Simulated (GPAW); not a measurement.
Consider InAs (zinc-blende (GaAs)1-x(InAs)x, x = 1, F-43m).

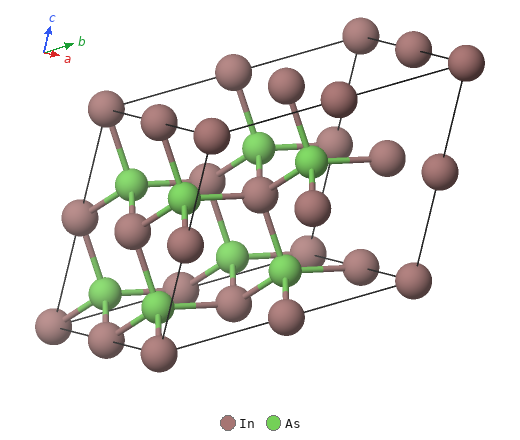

The structure (indium brown, arsenic green). Bonds to atoms that aren't drawn are left out. Some periodic images of atoms are drawn too.

```xyz
16
Lattice="0.0000 6.0580 6.0580 6.0580 0.0000 6.0580 6.0580 6.0580 0.0000" Properties=species:S:1:pos:R:3 pbc="T T T"
In    0.0000    0.0000    0.0000
As    1.5145    1.5145    1.5145
In    3.0290    3.0290    0.0000
As    4.5435    4.5435    1.5145
In    3.0290    0.0000    3.0290
As    4.5435    1.5145    4.5435
In    6.0580    3.0290    3.0290
As    7.5725    4.5435    4.5435
In    0.0000    3.0290    3.0290
As    1.5145    4.5435    4.5435
In    3.0290    6.0580    3.0290
As    4.5435    7.5725    4.5435
In    3.0290    3.0290    6.0580
As    4.5435    4.5435    7.5725
In    6.0580    6.0580    6.0580
As    7.5725    7.5725    7.5725
```

Absorber: atom 2, with 4 In at 2.62 Å (tetrahedral). Method: GPAW, LDA, excited-electron core hole (neutral cell), 16-atom cell with 8.6 Å between holes, 4×4×4 k points, dipole transitions, Gaussian full width 2.14 eV up to 4 eV, rising linearly to 3.5 eV at 25 eV.

Question: Predict the near-edge structure at the As K edge.

Main maxima up to 27 eV above the zero (height): 3.4 eV (1.55), 12.6 eV (0.86) and 21.6 eV (0.98). A K edge sees empty p states on the absorber. 

The As K spectrum (energy from the lowest empty level; intensity scaled to a mean of 1 over the first 20 eV):

| E (eV) | intensity |
| --- | --- |
| -2.0 | 0.02 |
| -0.5 | 0.42 |
| 1.0 | 1.27 |
| 2.5 | 1.47 |
| 4.0 | 1.50 |
| 5.5 | 1.39 |
| 7.0 | 1.18 |
| 8.5 | 0.72 |
| 10.0 | 0.65 |
| 11.5 | 0.83 |
| 13.0 | 0.86 |
| 14.5 | 0.83 |
| 16.0 | 0.76 |
| 17.5 | 0.73 |
| 19.0 | 0.88 |
| 20.5 | 0.96 |
| 22.0 | 0.97 |
| 23.5 | 0.85 |
| 25.0 | 0.75 |
| 26.5 | 0.89 |
| 28.0 | 1.08 |

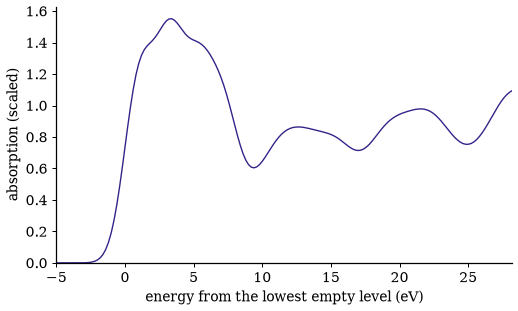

The As K edge.

The script folds with a Gaussian, whereas the core hole's own line is a Lorentzian, so the onset is too steep and the first peak too high. The unit cell's mesh shows no gap over 0.35 eV. That is right for a metallic compound; for a small-gap or correlated insulator it would be the fault of the functional or of the assumed magnetic order, and the hole would be screened too well. Lifetime broadening is put in by hand, and intensities beyond about 20 eV depend on it and on the partial waves.

Run times and hardware (GPAW, LDA, InAs, 16 atoms, cutoff 400 eV), all on 4 MPI ranks of Arm Neoverse V2, shared host:

| run | k-mesh | spectrum's k-mesh | empty bands | core hole | wall time |
| --- | --- | --- | --- | --- | --- |
| SCF | 4×4×4 | – | – | – | 67 s |
| core-level spectrum | 3×3×3 | 4×4×4 | 227 | XCH | 4.9 min |

[Banner, clock and machine lines of the logs are left out without a mark of their own.]

[Logs are printed without paths, hosts, clocks, repeated set-up lines and the standing remarks that a program may print on its own settings, such as how far it seeks lower states.]

[Hosts, paths, dates, database ids (printed as entryN), source tags and the programs' standing remarks are cut or masked in the printed files.]

[Lists of maxima count a maximum above −3 eV only where it reaches 4 % of the highest in the window and stands out from its surroundings by 2 % of it (1.5 % where it reaches 55 %); shoulders and weaker maxima are passed over, and of the rest the first, up to two pre-edge ones and the few strongest are named.]
